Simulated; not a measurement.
Strength of the C–C bond: C3H8S2 → C2H5S2 + CH3

Species: C3H8S2 (methyl ethyl disulfide) `CCSSC`, singlet; C2H5S2 `[CH2]SSC`, doublet; CH3 (methyl radical) `[CH3]`, doublet. 

Shapes, held fixed at every level: PBE0-D4/def2-TZVP. Flexible molecules stand in one conformer, not always the lowest. Programs: an electronic-structure code. The zero-point and thermal change to 298 K, harmonic and unscaled (PBE0-D4/def2-TZVP), is -26.7 kJ/mol.

```csv
level,kind,ΔH(298 K) (kJ/mol),less CCSD(T)/CBS estimate,core time (sum over the molecules)
SPW92/def2-TZVPP,LDA,+410.6,+53.7,15 s
B3LYP-D4/def2-TZVPP,global hybrid,+332.3,-24.6,37 s
BHLYP-D4/def2-TZVPP,global hybrid,+327.2,-29.7,31 s
wB97X-V/def2-TZVPP,range-separated hybrid,+356.4,-0.5,64 s
MP2/def2-SVP,perturbation theory,+376.9,+20.0,–
CCSD/def2-SVP,coupled cluster or CI,+349.9,-7.0,–
CCSD(T)/CBS estimate,coupled cluster or CI,+356.9,0.0,20 min
```

The highest level, CCSD(T)/CBS estimate, gives ΔH(298 K) = +356.9 kJ/mol; the levels span +327.2 to +410.6. The column of differences is taken from that level and isn't an error. No measured value is set beside it here. Open shells run unrestricted unless RO is named. The CBS estimate extrapolates MP2 from def2-TZVPP and def2-QZVPP and adds CCSD(T) − MP2 in the triple-zeta set, cores frozen. Core time is wall time times threads, on shared x86 and Arm servers, and rough.

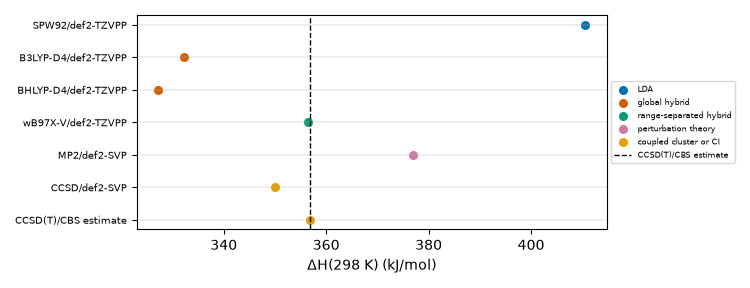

The values of the table, level by level.

Time and hardware: 18 of the runs behind this (inputs of 4 to 13 atoms) took 0.25 s to 2 min of wall time each (median 3.2 s), on 2 to 4 threads of Arm Neoverse V2 or Intel Xeon 6975P-C (where recorded). Among them: BHLYP-D4/def2-TZVPP single point (3 runs), 0.35 to 4 s each; PBE0-D4/def2-TZVP vibrational analysis (3 runs), 3.1 s to 2 min each. Each time covers all that its run computed. Some hosts were shared with other jobs. The program was a development build.
